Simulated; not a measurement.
# Na₂Ca₃Mg₂Al₄Fe₂Si₁₂O₃₈ glass: distribution of bond angles

A Na₂Ca₃Mg₂Al₄Fe₂Si₁₂O₃₈ glass at 2.85 g/cm³. The cell comes from a melt at 3000 K, run with Guillot and Sator's pair potential (2007) with the boron terms of Wang and co-workers (2018) and cooled to 300 K at 1000 K/ps; the structure is a snapshot at 300 K.

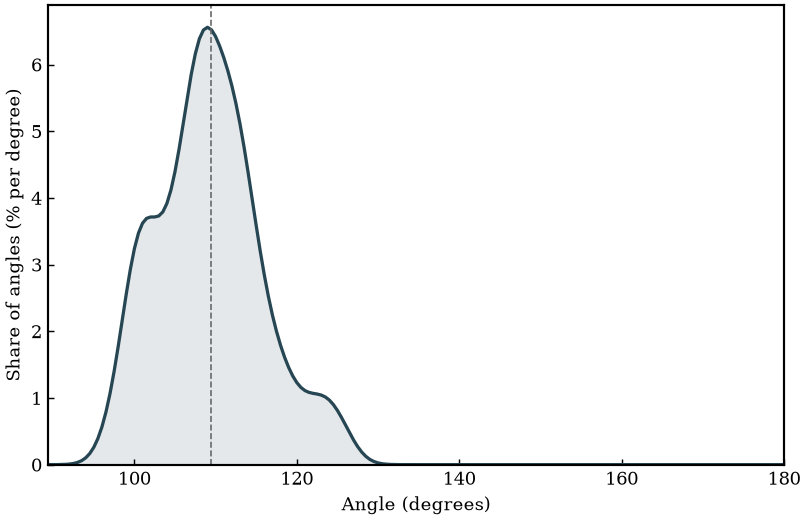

The O–Si–O angles average 109.3° with a standard deviation of 6.3°; every Si atom has four neighbours, and a regular tetrahedron has 109.5° (dashed). The curve is smoothed by 2°.

Unless a measurement is named, the values are calculated.

Cost of the run (SCF, PBE, spin-polarised, Na2Ca3Mg2Al4Fe2Si12O38, 63 atoms, k-mesh 1×1×1, cutoff 420 eV): 27 s of wall time on 4 threads of Arm Neoverse V1, shared host.
